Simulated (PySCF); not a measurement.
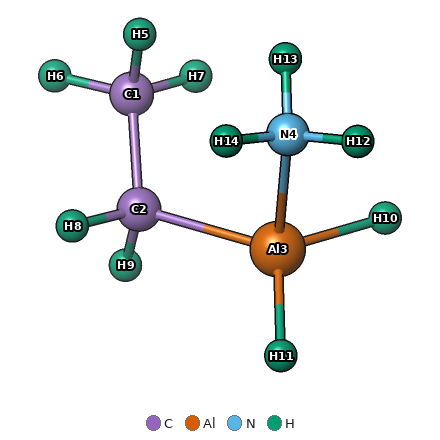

C₂H₁₀AlN, SMILES C[CH2][AlH2-][NH3+], singlet. Vertical core-electron binding energies by ΔSCF (PBE, pcX-2 on the ionised atom, pcseg-1 elsewhere, spin-free X2C; PySCF, at a PBE0-D3(BJ)/def2-SVP geometry (no frequency check)), gas phase, against the vacuum level. One atom of each kind was ionised; within a panel, areas follow the number of like atoms and 2j + 1 (2p levels are split by first-order spin-orbit coupling, an approximation), Gaussians of 0.8 eV full width. Only the regions named are shown. Lines closer than the width merge in the curve.

> Predict the Al 2p photoelectron lines.

```tsv
level	atoms	binding energy (eV)
Al 2p1/2	Al3	78.7
Al 2p3/2	Al3	78.2
```

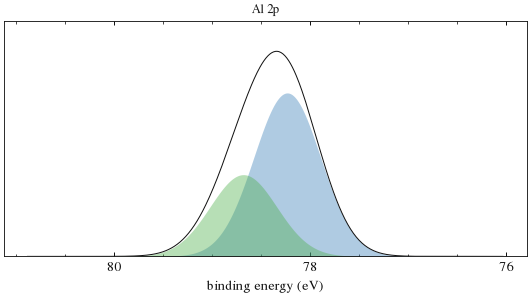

Note: one conformer of a flexible molecule.

The PySCF run behind this (14 atoms in its input) took 15 s of wall time on one thread of Arm Neoverse V2, with a peak memory of 0.56 GiB. The host was shared with other jobs, which can slow a run.
